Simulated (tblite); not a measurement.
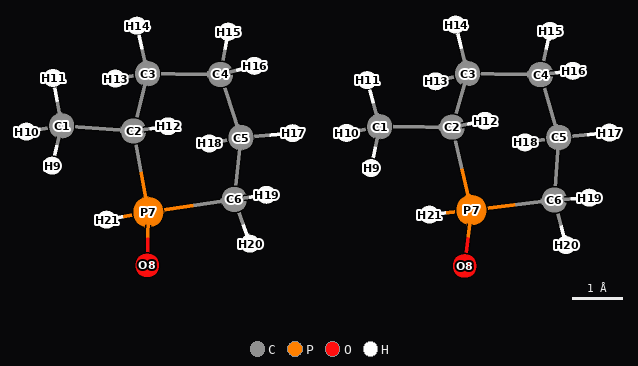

Two geometries of C6H13OP, drawn at one scale. One is the start of a relaxation, the other its converged end. A ball-and-stick model, seen at a tilt.

Level of theory: tblite 0.8.0, GFN2-xTB geometry optimisation, gas phase. 

Question: Which geometry has the lower energy?

Answer: The right one is the relaxed one. Over 56 geometry steps the energy falls by 0.301 eV. The largest move after the best rigid fit is that of H21, 0.20 Å. Largest moves by element: H 0.20 Å, P 0.18 Å, C 0.09 Å, O 0.04 Å. Near-neighbour distances that change, for instance: P7–O8 1.514 → 1.464 Å, C4–H16 1.114 → 1.093 Å, C1–C2 1.537 → 1.523 Å, C4–C5 1.514 → 1.527 Å. Bond angles that change, for instance: C2–P7–O8 108.7° → 115.9°, C2–P7–H21 109.8° → 102.9°, C6–P7–O8 108.8° → 115.2°.

Timing: the GFN2-xTB geometry optimisation behind this (21 atoms in its input) took 0.42 s of wall time on one thread of Arm Neoverse V1, with a peak memory of 0.18 GiB. The host was shared with other jobs, which can slow a run.
